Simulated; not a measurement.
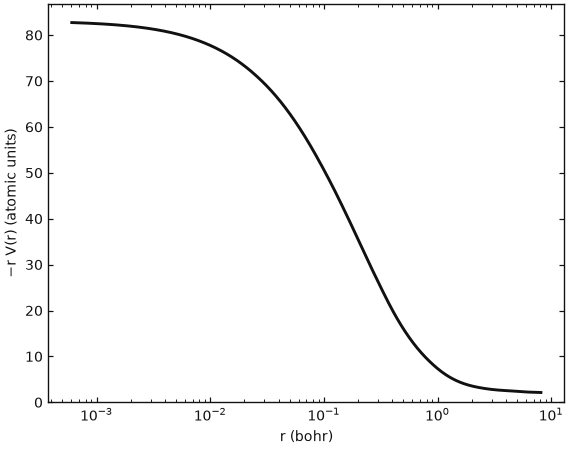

Bi²⁺ (Z = 83, 81 electrons); electrons: [Xe] 4f14 5d9 6s2 6p2. The calculation used the in-house radial solver at this level: scalar-relativistic Kohn-Sham, BLYP, spin-unpolarised, spherical densities, point nucleus.

```
Z 83
configuration [Xe] 4f14 5d9 6s2 6p2
relativity scalar-relativistic
functional b88,lyp
spin unpolarised
nucleus point
c 137.035999084
```

The run was one of a batch (task.json lists them), launched with:
```bash
python run_ks.py task.json out
```

The plot shows the screened charge −r V(r) of the Kohn-Sham potential.

Question: Read the plot.

Answer: Close to the nucleus it reaches 82.7, near the nuclear charge 83. It falls through 42.5, midway between the nuclear and the ionic charge, at r = 0.15 bohr, and stands at 2.15 at the end of the plot (r = 8.1 bohr); the net charge is +2. The exact potential would level off one unit above the net charge.

Timing: the run behind this took 0.17 s (wall time) on one thread of Arm Neoverse V2. The host was shared with other jobs, which can slow a run.
